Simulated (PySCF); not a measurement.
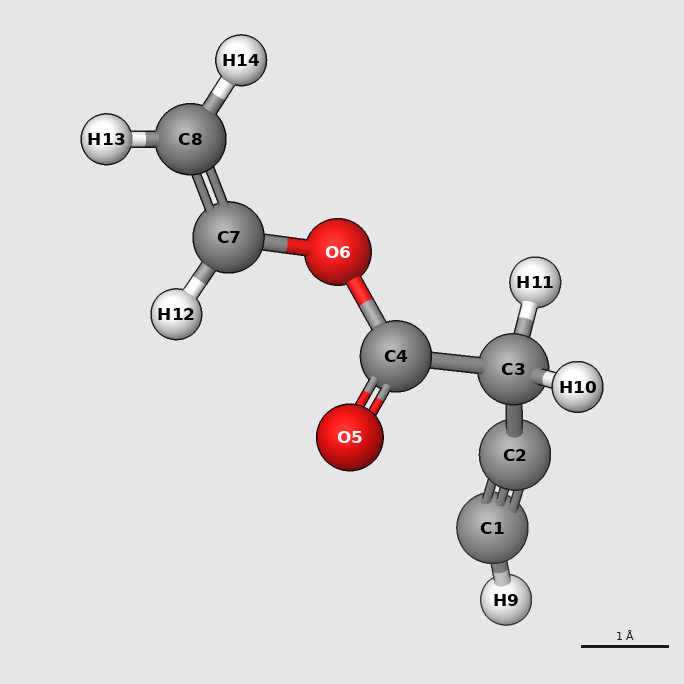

Orthographic view with a scale bar. Geometry: a frame of a GFN2-xTB molecular-dynamics simulation, not a minimum.

Give an XYZ file in the frame of the picture: x to the right, y up, z towards the viewer, origin at the mean of the atomic positions.

```xyz
14
C6H6O2
C    1.42  -2.33  -2.18
C    1.68  -1.49  -1.34
C    1.66  -0.50  -0.25
C    0.31  -0.36   0.39
O   -0.22  -1.29   0.98
O   -0.36   0.85   0.16
C   -1.62   1.01   0.67
C   -2.06   2.15   1.17
H    1.58  -3.16  -2.86
H    2.40  -0.71   0.53
H    1.91   0.50  -0.66
H   -2.22   0.13   0.62
H   -3.02   2.14   1.46
H   -1.47   3.05   1.31
```

Time and hardware: the PBE0/pcSseg-1 NMR shielding run behind this (14 atoms in its input) took 32 s (wall time) on one thread of Arm Neoverse N1, with a peak memory of 0.78 GiB. The host was shared with other jobs.
